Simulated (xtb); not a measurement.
Energy and gradient calculation of C2H7BrGaN

C2H7BrGaN, SMILES CC[NH][GaH][Br], computed with GFN1-xTB (xtb 6.7.1).

The geometry comes from this level: GFN2-xTB.

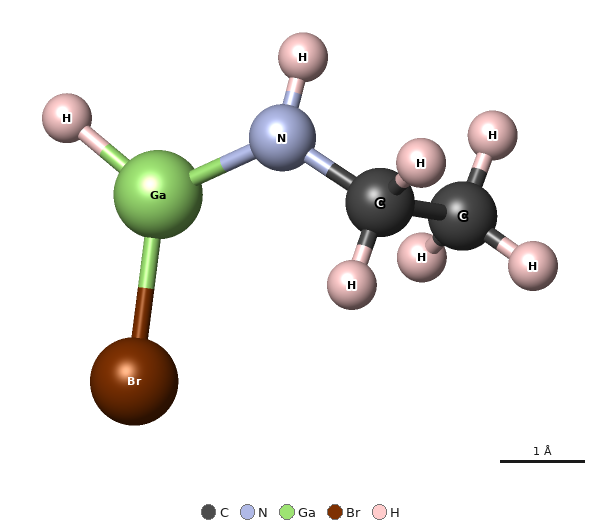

The input geometry (ball-and-stick view, seen on its broad side). Sticks mark near contacts.

Results in brief

| quantity | value |
| --- | --- |
| outcome | converged |
| electrons treated | 30 |
| total energy | −16.464362 hartree |
| dispersion energy | −0.004407 hartree |
| basis functions | 46 |
| largest force | 1.391 eV/Å |
| HOMO | −10.23 eV |
| LUMO | −5.47 eV |
| dipole moment | 2.94 D |
| hardware | 1 thread of Intel Xeon (Granite Rapids), 128 GiB of memory available, shared host |
| peak memory | 0.068 GiB |

Input file (geom.xyz)
```
12

C     -1.09665    -0.63119     0.98507
C      0.38394    -0.29701     0.81731
N      0.81960    -0.34827    -0.57619
Ga     0.67992     1.03415    -1.76723
Br     0.29339     3.10814    -0.93488
H     -1.69904     0.07541     0.40829
H     -1.38328    -0.56213     2.03115
H     -1.30682    -1.63810     0.62789
H      0.99175    -0.98777     1.41315
H      0.56545     0.71881     1.19208
H      0.79989    -1.30037    -0.92613
H      0.95185     0.82832    -3.27052
```

File .CHRG
```
0
```

File .UHF
```
0
```

Launch command:
```bash
xtb geom.xyz --gfn 1 --grad > run.log
```

Output
```
* xtb version 6.7.1
   ID    Z sym.   atoms
    1    6 C      1, 2
    2    7 N      3
    3   31 Ga     4
    4   35 Br     5
    5    1 H      6-12

           -------------------------------------------------
          |                Calculation Setup                |
           -------------------------------------------------

          program call               : xtb geom.xyz --gfn 1 --grad
          coordinate file            : geom.xyz
          omp threads                :                     1

           -------------------------------------------------
          |                 G F N 1 - x T B                 |
           -------------------------------------------------

      * Hamiltonian:
        H0-scaling (s, p, d)           1.850000    2.250000    2.000000
        zeta-weighting                 0.000000
      * Dispersion:
        s8                             2.400000
        a1                             0.630000
        a2                             5.000000
        s9                             0.000000
      * Repulsion:
        kExp                           1.500000
        rExp                           1.000000
      * Coulomb:
        alpha                          2.000000
        third order                    atomic
        anisotropic                    false
      * Halogen bond correction:
        rad-scale                      1.300000
        damping                        0.440000

          ...................................................
          :                      SETUP                      :
          :.................................................:
          :  # basis functions                  46          :
          :  # atomic orbitals                  44          :
          :  # shells                           26          :
          :  # electrons                        30          :
          :  # halogen bonds                     1          :
          :  max. iterations                   250          :
          :  Hamiltonian                  GFN1-xTB          :
          :  restarted?                      false          :
          :  GBSA solvation                  false          :
          :  PC potential                    false          :
          :  electronic temp.          300.0000000     K    :
          :  accuracy                    1.0000000          :
          :  -> integral cutoff          0.2500000E+02      :
          :  -> integral neglect         0.1000000E-07      :
          :  -> SCF convergence          0.1000000E-05 Eh   :
          :  -> wf. convergence          0.2000000E-04 e    :
          :  Broyden damping             0.4000000          :
          :  net charge                          0          :
          :  unpaired electrons                  0          :
          ...................................................

 iter      E             dE          RMSdq      gap      omega  full diag
   1    -16.3176108 -0.163176E+02  0.754E+00    4.27       0.0  T
   2    -16.5070216 -0.189411E+00  0.460E+00    3.36       1.0  T
   3    -16.6032664 -0.962449E-01  0.261E+00    5.10       1.0  T
   4    -16.6088035 -0.553703E-02  0.465E-01    4.79       1.0  T
   5    -16.6127936 -0.399014E-02  0.985E-02    4.77       1.0  T
   6    -16.6128398 -0.461555E-04  0.483E-02    4.74       1.0  T
   7    -16.6128784 -0.386436E-04  0.106E-02    4.76       2.7  T
   8    -16.6128802 -0.182111E-05  0.902E-03    4.75       3.2  T
   9    -16.6128816 -0.141610E-05  0.682E-04    4.76      42.3  T
  10    -16.6128817 -0.927714E-08  0.941E-05    4.76     306.6  T
  11    -16.6128817  0.424848E-09  0.161E-04    4.76     179.4  T

   *** convergence criteria satisfied after 11 iterations ***

         #    Occupation            Energy/Eh            Energy/eV
      -------------------------------------------------------------
         1        2.0000           -0.7210783             -19.6215
       ...           ...                  ...                  ...
         9        2.0000           -0.4882945             -13.2872
        10        2.0000           -0.4750780             -12.9275
        11        2.0000           -0.4531564             -12.3310
        12        2.0000           -0.4468748             -12.1601
        13        2.0000           -0.4452752             -12.1166
        14        2.0000           -0.4308975             -11.7253
        15        2.0000           -0.3757800             -10.2255 (HOMO)
        16                         -0.2009877              -5.4692 (LUMO)
        17                         -0.1664360              -4.5290
        18                         -0.1337966              -3.6408
        19                         -0.1164867              -3.1698
        20                         -0.1022018              -2.7811
       ...                                ...                  ...
        44                          0.9837580              26.7694
      -------------------------------------------------------------
                  HL-Gap            0.1747923 Eh            4.7563 eV
             Fermi-level           -0.2883839 Eh           -7.8473 eV

 SCC (total)                   0 d,  0 h,  0 min,  0.009 sec
 SCC setup                      ...        0 min,  0.000 sec (  0.751%)
 Dispersion                     ...        0 min,  0.000 sec (  0.353%)
 classical contributions        ...        0 min,  0.000 sec (  0.191%)
 integral evaluation            ...        0 min,  0.002 sec ( 24.940%)
 iterations                     ...        0 min,  0.002 sec ( 26.665%)
 molecular gradient             ...        0 min,  0.004 sec ( 45.990%)
 printout                       ...        0 min,  0.000 sec (  1.049%)

         :::::::::::::::::::::::::::::::::::::::::::::::::::::
         ::                     SUMMARY                     ::
         :::::::::::::::::::::::::::::::::::::::::::::::::::::
         :: total energy             -16.464362039157 Eh    ::
         :: gradient norm              0.037869116946 Eh/a0 ::
         :: HOMO-LUMO gap              4.756340050767 eV    ::
         ::.................................................::
         :: SCC energy               -16.612881653431 Eh    ::
         :: -> electrostatic           0.025074979938 Eh    ::
         :: repulsion energy           0.152926442320 Eh    ::
         :: dispersion energy         -0.004406828002 Eh    ::
         :: halogen bond corr.        -0.000000000044 Eh    ::
         :: add. restraining           0.000000000000 Eh    ::
         :: total charge              -0.000000000000 e     ::
         :::::::::::::::::::::::::::::::::::::::::::::::::::::

           -------------------------------------------------
          |                Property Printout                |
           -------------------------------------------------

    * Orbital Energies and Occupations

         #    Occupation            Energy/Eh            Energy/eV
      -------------------------------------------------------------
         1        2.0000           -0.7210783             -19.6215
       ...           ...                  ...                  ...
         3        2.0000           -0.6353269             -17.2881
         4        2.0000           -0.5979347             -16.2706
         5        2.0000           -0.5565524             -15.1446
         6        2.0000           -0.5391356             -14.6706
         7        2.0000           -0.5241901             -14.2639
         8        2.0000           -0.5072076             -13.8018
         9        2.0000           -0.4882945             -13.2872
        10        2.0000           -0.4750780             -12.9275
        11        2.0000           -0.4531564             -12.3310
        12        2.0000           -0.4468748             -12.1601
        13        2.0000           -0.4452752             -12.1166
        14        2.0000           -0.4308975             -11.7253
        15        2.0000           -0.3757800             -10.2255 (HOMO)
        16                         -0.2009877              -5.4692 (LUMO)
        17                         -0.1664360              -4.5290
        18                         -0.1337966              -3.6408
        19                         -0.1164867              -3.1698
        20                         -0.1022018              -2.7811
        21                         -0.0980140              -2.6671
        22                         -0.0917906              -2.4977
        23                         -0.0853920              -2.3236
        24                         -0.0698738              -1.9014
        25                         -0.0576359              -1.5684
        26                         -0.0549961              -1.4965
       ...                                ...                  ...
        44                          0.9837580              26.7694
      -------------------------------------------------------------
                  HL-Gap            0.1747923 Eh            4.7563 eV
             Fermi-level           -0.2883839 Eh           -7.8473 eV

  Mulliken/CM5 charges         n(s)   n(p)   n(d)
     1C    -0.09849 -0.24510   1.017  3.081  0.000
     2C     0.10557  0.05310   1.002  2.893  0.000
     3N    -0.49240 -0.84101   1.453  4.039  0.000
     4Ga    0.37587  0.35475   1.165  1.115  0.345
     5Br   -0.09561 -0.06760   1.901  5.206 -0.010
     6H     0.02925  0.08339   0.971  0.000  0.000
     7H     0.02523  0.07727   0.975  0.000  0.000
     8H     0.02579  0.07954   0.974  0.000  0.000
     9H     0.00988  0.07303   0.990  0.000  0.000
    10H     0.01831  0.08378   0.982  0.000  0.000
    11H     0.19719  0.38949   0.803  0.000  0.000
    12H    -0.10061 -0.04065   1.101  0.000  0.000

Wiberg/Mayer (AO) data.
largest (>0.10) Wiberg bond orders for each atom

 ---------------------------------------------------------------------------
     #   Z sym  total        # sym  WBO       # sym  WBO       # sym  WBO
 ---------------------------------------------------------------------------
     1   6 C    3.997 --     2 C    1.010     7 H    0.986     8 H    0.985
                             6 H    0.975
     2   6 C    3.981 --     1 C    1.010     9 H    0.979     3 N    0.978
                            10 H    0.970
     3   7 N    3.133 --     4 Ga   1.056     2 C    0.978    11 H    0.926
     4  31 Ga   3.330 --     5 Br   1.316     3 N    1.056    12 H    0.862
     5  35 Br   1.451 --     4 Ga   1.316
     6   1 H    1.010 --     1 C    0.975
     7   1 H    1.005 --     1 C    0.986
     8   1 H    1.008 --     1 C    0.985
     9   1 H    1.013 --     2 C    0.979
    10   1 H    1.012 --     2 C    0.970
    11   1 H    0.967 --     3 N    0.926
    12   1 H    0.993 --     4 Ga   0.862
 ---------------------------------------------------------------------------

Topologies differ in total number of bonds
Writing topology from bond orders to xtbtopo.mol

 dipole moment from electron density (au)
     X       Y       Z
  -0.1247  -1.1305  -0.2169  total (Debye):    2.943

           -------------------------------------------------
          | TOTAL ENERGY              -16.464362039157 Eh   |
          | GRADIENT NORM               0.037869116946 Eh/α |
          | HOMO-LUMO GAP               4.756340050767 eV   |
           -------------------------------------------------

------------------------------------------------------------------------
------------------------------------------------------------------------
 total:
 *  cpu-time:     0 d,  0 h,  0 min,  0.014 sec
 * ratio c/w:     1.000 speedup
 SCF:
 *  cpu-time:     0 d,  0 h,  0 min,  0.009 sec
 * ratio c/w:     1.000 speedup
```

Standard error
```
normal termination of xtb
```
